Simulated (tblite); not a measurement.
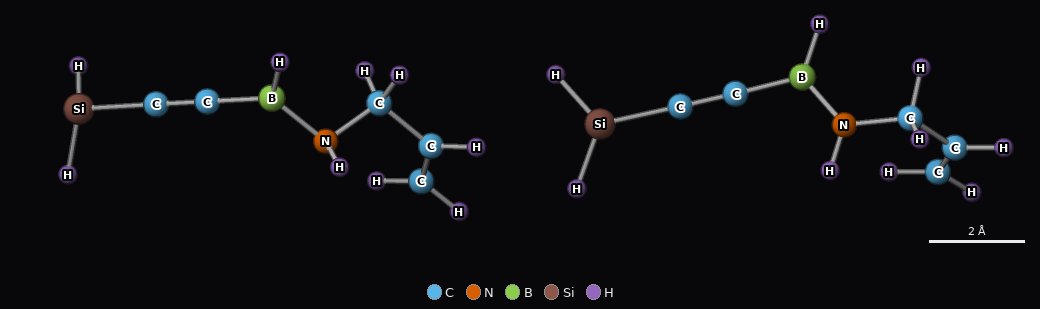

Two geometries of C₅H₉BNSi (multiplicity 2), drawn at one scale. One is the start of a relaxation, the other its converged end. The picture is a ball-and-stick view, seen from a free direction.

All numbers below come from tblite, GFN2-xTB geometry optimisation, gas phase. 

> Which geometry has the lower energy?

The right one is the relaxed one. The atom that moves furthest after the best rigid fit is an H atom (2.06 Å). By element the largest moves are H 2.06 Å, B 1.08 Å, C 0.78 Å, N 0.36 Å, Si 0.32 Å. Among the contacts that change: B–N 1.533 → 1.395 Å, H–N 1.051 → 1.010 Å, C–Si 1.822 → 1.786 Å, B–C 1.529 → 1.499 Å. Among the angles between lasting bonds that change: C–N–B 110.0° → 127.3°, B–N–H 105.5° → 120.1°, C–Si–H 109.0° → 121.5°. Among other motions, groups turn about C–C by about 55°. Over 184 geometry steps the energy falls by 1.570 eV. Cost: 2.1 s on 1 thread of Intel(R) Xeon(R) Processor @ 2.70GHz, with other jobs on the host.
